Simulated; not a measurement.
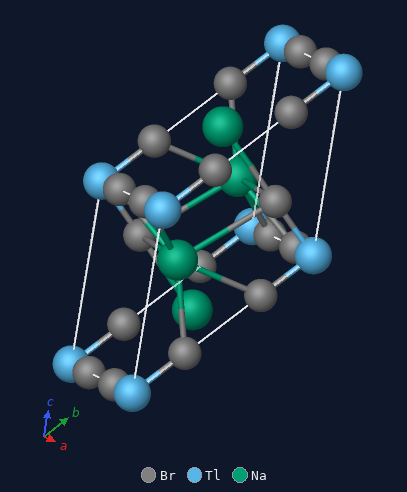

Drawn in the ball-and-stick manner and seen slightly off an axis. Thin lines show the simulation cell, with boundary atoms drawn in all their periodic places.

```
CELL_PARAMETERS angstrom
0.00000 7.30690 0.00000
7.30690 0.00000 0.00000
3.65345 3.65345 -5.18693
ATOMIC_POSITIONS crystal
Br 0.00000 0.29000 0.00000
Br 0.29000 0.00000 0.00000
Br 0.00000 0.71000 0.00000
Br 0.71000 0.00000 0.00000
Tl 0.00000 0.00000 0.00000
Br 0.21000 0.21000 0.58000
Br 0.79000 0.79000 0.42000
Na 0.50000 0.50000 0.00000
Na 0.75000 0.25000 0.50000
Na 0.25000 0.75000 0.50000
```

Computed with DFT, PAW plane waves, r2SCAN. Settings: wavefunction cutoff 500 eV, Brillouin-zone sampling on a 5×5×5 mesh, Fermi-Dirac smearing of 0.1 eV, no spin polarisation. The pressure of the cell is 40 GPa.

Q: How charged are the atoms, by the Bader scheme?

A: Na +0.90 e; Tl +1.20 e; Br -0.71 to -0.62 e.

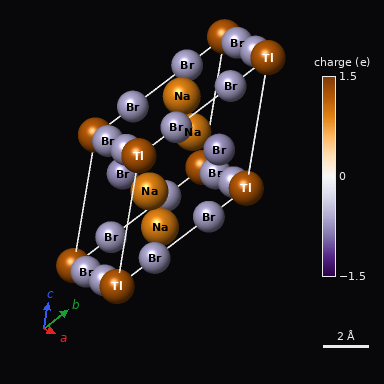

The atoms coloured by those charges.

The geometry is that of a generated cell, made by putting these elements into a known structure type (the compound may or may not exist in this form), without relaxation. A calculation with the program used it as input.

At this level of theory the cell isn't at rest (compressed, at 40 GPa and forces up to 15.9 eV/Å), so its distances can differ from those at equilibrium, the more so the softer the solid.

Time and hardware: the run behind this (10 atoms in its input) took 2.6 min on one thread (processor not recorded). The program was a development build.
